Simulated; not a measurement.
**Sc4Mo: band-structure calculation**

The run: band-structure calculation of Sc4Mo (5 atoms in the cell). Method and program: DFT PBE, scalar-relativistic, plane waves, PAW, no spin polarisation.

The structure was made by a generator, so it may or may not be a known phase. Figures and captions count atoms from 1; the log counts them from 0 in places.

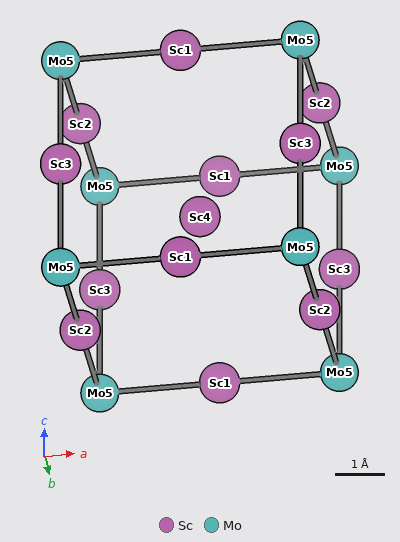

Fig. 1: The structure (ball-and-stick view of the cell of the calculation, seen at an oblique angle; atoms are numbered from 1 in the order of the input).

Input:
```yaml
crystal:
  lattice:
    - [5.0451292861, 0.0, 0.0]
    - [0.0, 5.0451292861, 0.0]
    - [0.0, 0.0, 5.0451292861]
  atoms:
    - { symbol: Sc, position: [0.5, 0.0, 0.0] }
    - { symbol: Sc, position: [0.0, 0.5, 0.0] }
    - { symbol: Sc, position: [0.0, 0.0, 0.5] }
    - { symbol: Sc, position: [0.5, 0.5, 0.5] }
    - { symbol: Mo, position: [0.0, 0.0, 0.0] }
basis:
  ecutwfc: 420
kpoints:
  mp_grid: { grid: [8, 8, 8] }
  band_path:
    path:
      - [[0.0, 0.0, 0.0], [0.0, 0.5, 0.0], [0.5, 0.5, 0.0], [0.0, 0.0, 0.0], [0.5, 0.5, 0.5], [0.0, 0.5, 0.0]]
      - [[0.5, 0.5, 0.5], [0.5, 0.5, 0.0]]
    npoints: 14
hamiltonian:
  xc: pbe
scf:
  occupations: { method: gaussian, width: 0.1 }
  n_extra_bands: 12
output:
  forces: true
  stress: true
  eigenvalues: true
  populations: true
  dos: { projected: true, de: 0.02, nscf_kmesh: { grid: [10, 10, 10] } }
  bader: true
  write_density: true
  write_potential: true
  elf: true
  volumetric_format: npy
```

Run on 1 thread of Intel Xeon (Sapphire Rapids), 32 GiB of memory available, shared host.

Command:
```bash
dft run input.yaml --threads 1 --pin off --max-ram 2560MiB --backend cpu --events-out ev --progress --plain --runs-dir out
```

Log:
```
scf.n_extra_bands = 12 over 29 filled bands (N_el = 58.0): the run solves 41 bands
Engine: dft, x86_64-unknown-linux-gnu
Pseudopotentials: kind: paw
Pseudopotential: Sc, paw, valence charge 11, recommended cutoff 420 eV (normal), Sc.paw
Pseudopotential: Mo, paw, valence charge 14, recommended cutoff 420 eV (normal), Mo.paw
Functional definition: PBE
  parameter kappa = 0.804
  parameter beta = 0.06672455060314922
  exchange = pbe_x(kappa = kappa, mu = beta*pi^2/3)
  correlation = pbe_c(beta = beta)
Crystal: 5 atoms, lattice volume = 128.415 Å³
Basis set: ecut = 420 eV, 2517 PW (Γ), exchange–correlation on 72×72×72 points (8 copies of the dense FFT grid, shifted against one another)
Bands: 41, of which v1, the nominal top of the filled ones, is band 29 counted from 1 (28 counted from 0)
Symmetry: 48 space group operations
Space group: Pm-3m (ITA 221), of the structure as read, at distance tolerance 5.0e-5 Å
k-points: 35 of 512
Non-local potential: Sc, projectors of the file, l = 0: 3, l = 1: 2, l = 2: 3, l = 3: 1
Non-local potential: Mo, projectors of the file, l = 0: 3, l = 1: 2, l = 2: 2, l = 3: 1
PAW form: soft (Blöchl's): semilocal exchange-correlation on the pseudo side does not see the compensation charge
PAW one-centre angular grid: Sc, 590 points (default); XC on 64 Gauss nodes
PAW one-centre angular grid: Mo, 590 points (default); XC on 64 Gauss nodes
Initial density: superposition of atomic densities (neutral atoms: chi_scale 0, normalization atom), corrected by the library's trained network
Initial wavefunctions: pseudopotential atomic-orbital guess
Functional: x = pbe(κ = 0.804, μ = 0.2195149727645171), c = pbe(β = 0.06672455060314922)
SCF iter   1: F=—  HF=-13497.206678 eV  |F-HF|=—  |Δ(HF+E_count)|=         —  Δρ=5.38e-3  dr2=1.84e-2  ethr=1.77e-3  ⟨swp⟩=4.3  Hψ=4849  notcnv=0
preconditioner: auto → Kerker (q_TF=auto, 2.390 Å⁻¹)  [metal: Δε(μ)=0.003 eV  Ē_g=3.090 eV  σ=0.100 eV  W_gap=0.02  n_scr=26 (ndim 8)  ℏωp=13.9 eV  f_vac=0.000  D(μ)=7.12/eV (n_scr^D=80)]
SCF iter   2: F=—  HF=-13497.209868 eV  |F-HF|=—  |Δ(HF+E_count)|=   3.19e-3  Δρ=3.12e-3  dr2=6.57e-3  ethr=3.17e-5  ⟨swp⟩=1.9  Hψ=1841  notcnv=0
SCF iter   3: F=—  HF=-13497.210971 eV  |F-HF|=—  |Δ(HF+E_count)|=   1.10e-3  Δρ=3.46e-4  dr2=1.38e-4  ethr=1.13e-5  ⟨swp⟩=2.3  Hψ=1945  notcnv=0
SCF iter   4: F=—  HF=-13497.211001 eV  |F-HF|=—  |Δ(HF+E_count)|=   3.05e-5  Δρ=1.20e-4  dr2=2.52e-5  ethr=2.38e-7  ⟨swp⟩=2.0  Hψ=1512  notcnv=0
SCF iter   5: F=—  HF=-13497.210794 eV  |F-HF|=—  |Δ(HF+E_count)|=   2.08e-4  Δρ=3.07e-5  dr2=2.03e-6  ethr=4.35e-8  ⟨swp⟩=2.1  Hψ=1492  notcnv=0
SCF iter   6: F=-13497.210793 eV  HF=-13497.210793 eV  |F-HF|=5.82e-9  |Δ(HF+E_count)|=   2.14e-7  Δρ=6.55e-6  dr2=7.27e-8  ethr=1.72e-10  ⟨swp⟩=10.9  Hψ=8529  notcnv=0
SCF 1 converged in 6 iterations: F = -13497.210793 eV  dr2 = 7.27e-8
  greatest PAW one-centre occupation: 0.999 electrons in one spin orbital (limit 2), on the Mo atom at site 4 (counted from 0), in its partial waves of l = 0
NSCF: frozen V_eff on 86 k-points
NSCF: frozen V_eff on 56 k-points
SCF converged after 6 iterations
Free energy (F): -13497.210793 eV
Harris-Foulkes:  -13497.210793 eV  (|F-HF|=5.82e-9)
Internal energy: -13497.175670 eV  (E = F + TS)
E sigma→0 (E₀):  -13497.193232 eV
Entropy (-TS):   -0.035124 eV (-7.025 meV/atom)
Fermi energy:    9.354127 eV
--- Per-component energies (eV) ---
  E_band       = -883.762039
  E_kinetic    = 1488.593397
  E_local      = -5308.450276  (includes V_loc(G=0)·N_el)
  E_nonlocal   = 482.645086
  E_hartree    = 1904.754909
  E_xc         = -599.217335
  E_vxc        = -743.527193  (∫ρ·V_xc dr)
  E_paw        = -7026.098590  (= ΣΔE_a)
  E_vpaw       = -612.540280  (= ΣTr[D̂ρ^β])
  E_aug_tail   = 0.000078  (compensation charges beyond the density's cutoff)
  E_ewald      = -4439.402938
  E_smearing   = -0.035124  (= −TS)
  E_closure    = -0.000000  (closes the sum)
  Σ components = -13497.210793   (vs F -13497.210793, Δ=0.00e0)
--- Forces (eV/Å), atoms counted from 1 ---
  atom   1  Sc     0.00000000    -0.00000000     0.00000000
  atom   2  Sc     0.00000000    -0.00000000     0.00000000
  atom   3  Sc     0.00000000     0.00000000    -0.00000000
  atom   4  Sc     0.00000000     0.00000000    -0.00000000
  atom   5  Mo    -0.00000000     0.00000000     0.00000000
  max |Σ_I F_I| component: 1.83e-28 eV/Å
--- Stress (GPa, compression-positive) ---
       -0.046709       0.000000       0.000000
        0.000000      -0.046709       0.000000
        0.000000       0.000000      -0.046709
  P = ⅓ Tr σ = -0.0467 GPa (-0.467 kbar)
--- Band table (eV; the first three rows and the last of 35) ---
  k-point 0: bands = ["-50.3449", "-41.2361", "-39.8962", "-39.8859", "-39.8859", "-24.7087", "-24.7087", "-24.7087", "-19.8195", "-19.8195", "-19.8195", "-18.5961", "-18.5961", "-18.5961", "-18.5842", "-18.5842", "-18.5842", "-18.3246", "-18.3246", "-18.3246", "4.4232", "6.9927", "6.9927", "6.9927", "7.2810", "7.2810", "8.3658", "8.4502", "8.4502", "9.9630", "9.9630", "9.9630", "10.4406", "10.4406", "10.4406", "11.7433", "11.7433", "12.4409", "12.4409", "12.4409", "12.7245"]
  k-point 1: bands = ["-50.3448", "-41.2361", "-39.8962", "-39.8870", "-39.8859", "-24.7085", "-24.7085", "-24.6934", "-19.8194", "-19.8193", "-19.8193", "-18.5966", "-18.5960", "-18.5960", "-18.5850", "-18.5850", "-18.5844", "-18.3519", "-18.3248", "-18.3248", "4.5344", "7.0157", "7.0548", "7.0548", "7.3072", "7.3503", "8.3259", "8.4765", "8.4937", "9.9130", "9.9130", "9.9139", "10.3669", "10.4110", "10.4110", "11.6642", "11.7412", "12.4164", "12.4164", "12.4354", "12.6189"]
  k-point 2: bands = ["-50.3446", "-41.2361", "-39.8963", "-39.8894", "-39.8859", "-24.7081", "-24.7081", "-24.6560", "-19.8191", "-19.8190", "-19.8190", "-18.5975", "-18.5956", "-18.5956", "-18.5871", "-18.5871", "-18.5849", "-18.4183", "-18.3253", "-18.3253", "4.8545", "7.0737", "7.2200", "7.2200", "7.2415", "7.3677", "8.3728", "8.6179", "8.6740", "9.7114", "9.7114", "9.7933", "10.3107", "10.4754", "10.4754", "11.4453", "11.7321", "12.0790", "12.0790", "12.3100", "12.4239"]
  k-point 34: bands = ["-50.3428", "-41.2360", "-39.8964", "-39.8964", "-39.8964", "-24.5995", "-24.5995", "-24.5995", "-19.8216", "-19.8216", "-19.8216", "-18.6428", "-18.6428", "-18.6428", "-18.5779", "-18.5449", "-18.5449", "-18.5449", "-18.4816", "-18.4816", "7.7812", "7.7812", "7.7812", "7.8392", "7.8639", "7.8639", "7.8639", "9.2394", "9.8301", "9.8301", "10.3215", "10.3215", "10.6681", "10.6681", "10.6681", "10.7578", "10.7578", "10.7578", "11.2257", "11.2257", "11.2257"]
--- Löwdin populations: 5 sites ---
  site symbol       q [e]
     0     Sc     10.7280
     1     Sc     10.7280
     2     Sc     10.7280
     3     Sc     10.6198
     4     Mo     14.7410
  spilling = 0.007847 (of n_electrons = 58.000000)
--- Bader charges: 5 sites ---
  site symbol  charge [e]  shift [e]
     0     Sc      0.9103     0.0000
     1     Sc      0.9103     0.0000
     2     Sc      0.9103     0.0000
     3     Sc      0.5693     0.0000
     4     Mo     -3.3000     0.0001
  estimated error of the sums over rays = 6.5e-4 e
```

File populations.tsv:
```
# site	symbol	l	j	q
# orbitals = lowdin
# n_electrons = 58.000000
# spilling = 0.007847
0	Sc	0_3S	-	1.957935
0	Sc	0_4S	-	0.916444
0	Sc	1_3P	-	5.981263
0	Sc	2_3D	-	1.872366
1	Sc	0_3S	-	1.957935
1	Sc	0_4S	-	0.916444
1	Sc	1_3P	-	5.981263
1	Sc	2_3D	-	1.872366
2	Sc	0_3S	-	1.957935
2	Sc	0_4S	-	0.916444
2	Sc	1_3P	-	5.981263
2	Sc	2_3D	-	1.872366
3	Sc	0_3S	-	1.982196
3	Sc	0_4S	-	0.927266
3	Sc	1_3P	-	5.993825
3	Sc	2_3D	-	1.716546
4	Mo	0_4S	-	1.925613
4	Mo	0_5S	-	0.904003
4	Mo	1_4P	-	5.934404
4	Mo	2_4D	-	5.977018
```

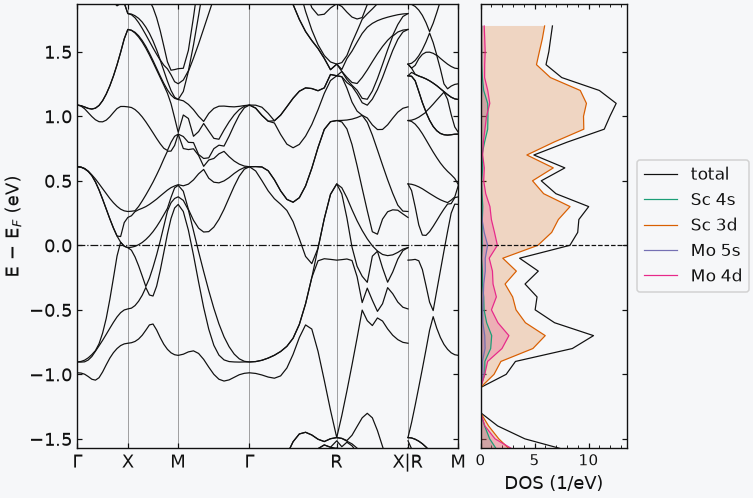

Fig. 2: Band structure along Γ–X–M–Γ–R–X|R–M and density of states (projected on Löwdin-orthogonalised atomic shells), with energies from the Fermi level. Bands cross the Fermi level: a metal at this level of theory.

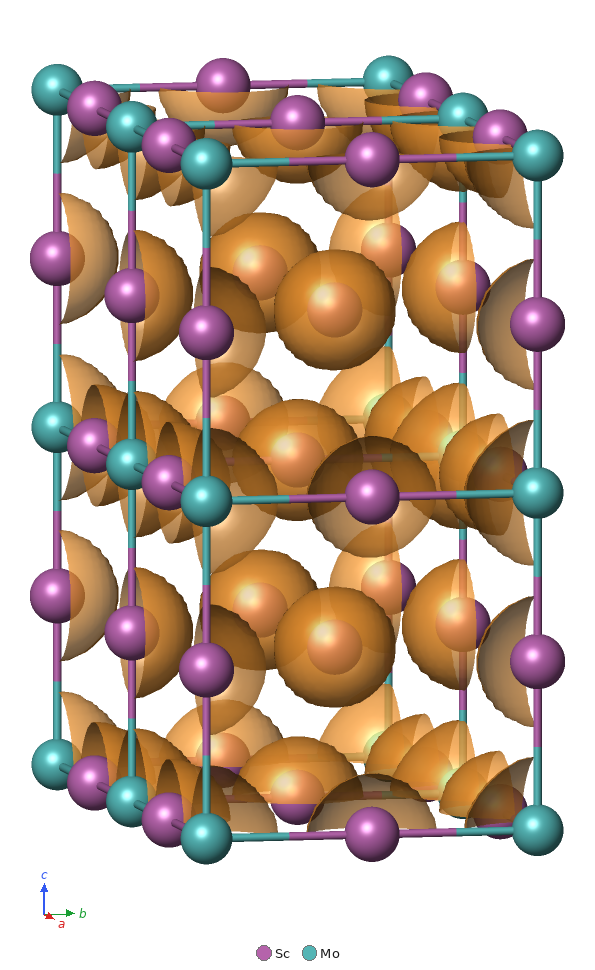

Fig. 3: Isosurface of the valence charge density (pseudo) at 0.6 e/Å³ (orange), seen slightly off an axis. Sticks mark near contacts. The outline is the cell set on symmetry axes. At this value the density breaks into separate islands; it holds about 70 % of the electrons treated as valence (semicore included). It is pinched off along the Sc–Mo (2.52 Å) contacts. On the grid the lowest density along these lines, outside the cores, is 0.42 e/Å³ (Sc–Mo, 2.52 Å). Core electrons are frozen (PAW), so the fields are smoothed inside the atomic spheres.

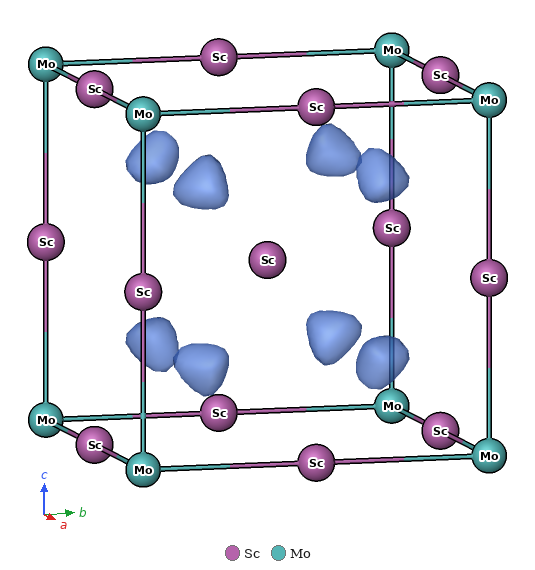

Fig. 4: Isosurface of the electron localisation function at 0.6 (blue), seen slightly off an axis. Only the valence region is drawn (cores and ρ < 0.01 e/Å³ removed). Sticks mark near contacts. The outline is the cell set on symmetry axes. Along the contacts the grid gives the following. Sc–Mo (2.52 Å): the ELF is about 0.30 at the midpoint; no shared electron pair.

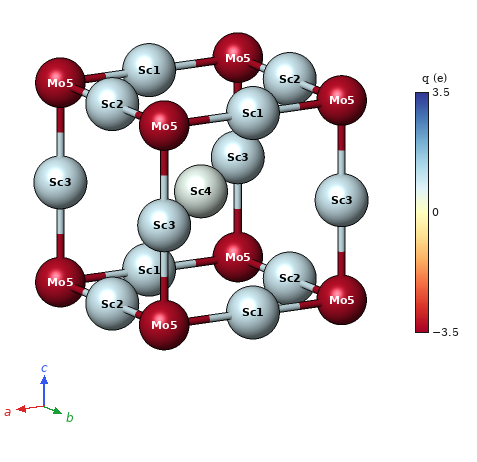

Fig. 5: Bader charges, as the colour of each atom (ball-and-stick view of the cell of the calculation, seen at an oblique angle; atoms are numbered from 1 in the order of the input). By element: Sc +0.57 to +0.91 and Mo −3.30 e.

Key numbers:

- outcome: converged
- space group (tolerance 0.01 Å): Pm-3m (221)
- electrons treated: 58
- free energy: −13497.2108 eV
- Fermi energy: 9.354 eV
- gap on the k-point mesh: none (metallic)
- pressure: −0.05 GPa
- largest force (length of the vector): under 0.001 eV/Å
- wall time: 64 s
- peak memory: 0.6 GiB
